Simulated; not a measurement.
# TlS: from a guess to a relaxed structure

Aim: relax a trial structure of TlS and see where it ends.

Computed with an electronic-structure code (DFT PBE, scalar-relativistic, plane waves, PAW, unless a step's input says otherwise).

## 1. The structure to begin with

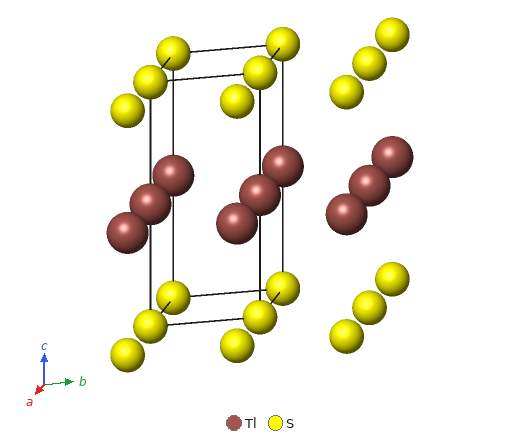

Start, viewed slightly off an axis; thallium brown, sulfur yellow. 2×2×1 cells are drawn. Atoms on the faces are drawn again on the opposite ones.

As a file:

```
Tl S
1.0
     3.28959    0.00000    0.00000
    -1.64480    2.84887    0.00000
     0.00000    0.00000    7.18808
Tl S
1 1
Direct
  0.00000 0.00000 0.50000
  0.00000 0.00000 0.00000
```

The cell is invented: random cell by space group and Wyckoff sites (P6/mmm, No. 191). The dimensions are guesses.

## 2. A first look at the guess

input.yaml

```yaml
crystal:
  lattice:
    - [3.28959432, 0.0, 0.0]
    - [-1.64479716, 2.84887225, 0.0]
    - [0.0, 0.0, 7.18807637]
  atoms:
    - { symbol: Tl, position: [0.0, 0.0, 0.5] }
    - { symbol: S, position: [0.0, 0.0, 0.0] }
basis:
  ecutwfc: 420
kpoints:
  mp_grid: { grid: [6, 6, 4] }
hamiltonian:
  xc: pbe
scf:
  occupations: { method: gaussian, width: 0.1 }
  lower_state_search: "off"
output:
  forces: true
  stress: true
  eigenvalues: true
```

Run with:

```console
$ dft run input.yaml --threads 1 --pin off --max-ram 2560MiB --backend cpu --events-out ev --progress --plain --runs-dir out
```

Standard output, shortened:

```text
Warning: RAYON_NUM_THREADS=1 ignored (pool sized by the plan → 1); use --threads N
[...]
Pseudopotentials: kind: paw
Pseudopotential: Tl, paw, valence charge 13, recommended cutoff 420 eV (normal), Tl.paw
Pseudopotential: S, paw, valence charge 6, recommended cutoff 420 eV (normal), S.paw
Functional definition: PBE
[...]
Crystal: 2 atoms, lattice volume = 67.364 Å³
Basis set: ecut = 420 eV, 1321 PW (Γ), exchange–correlation on 48×48×100 points (8 copies of the dense FFT grid, shifted against one another)
Bands: 14, of which v1, the nominal top of the filled ones, is band 10 counted from 1 (9 counted from 0)
Symmetry: 24 space group operations
Space group: P6/mmm (ITA 191), of the structure as read, at distance tolerance 4.1e-5 Å
[...]
SCF converged after 7 iterations
Free energy (F): -12344.593398 eV
[...]
E sigma→0 (E₀):  -12344.580025 eV
Entropy (-TS):   -0.026746 eV (-13.373 meV/atom)
Fermi energy:    4.493038 eV
[...]
--- Forces (eV/Å), atoms counted from 1 ---
  atom   1  Tl     0.00000000    -0.00000000     0.00000000
  atom   2  S     -0.00000000     0.00000000     0.00000000
[...]
--- Stress (GPa, compression-positive) ---
       -2.870805       0.000000      -0.000000
       -0.000000      -2.870805      -0.000000
       -0.000000      -0.000000      -7.640207
  P = ⅓ Tr σ = -4.4606 GPa (-44.606 kbar)
--- Band table (eV; the first three rows and the last of 21) ---
  k-point 0: bands = ["-7.6104", "-7.4133", "-7.2921", "-7.2921", "-6.8367", "-6.8367", "-3.7801", "1.7317", "5.8733", "5.8733", "6.2519", "11.1805", "14.0557", "15.6768"]
[...]
```

Run time: 1.2 s. Hardware: 1 thread of Arm Neoverse V1, shared host; peak memory 0.29 GiB.

The probe gives pressure -4.5 GPa, largest force 0.00 eV/Å, gap on this mesh none (metal). A guess like this is first relaxed loosely on the coarse mesh.

(Part 1 of 4 ends here.)
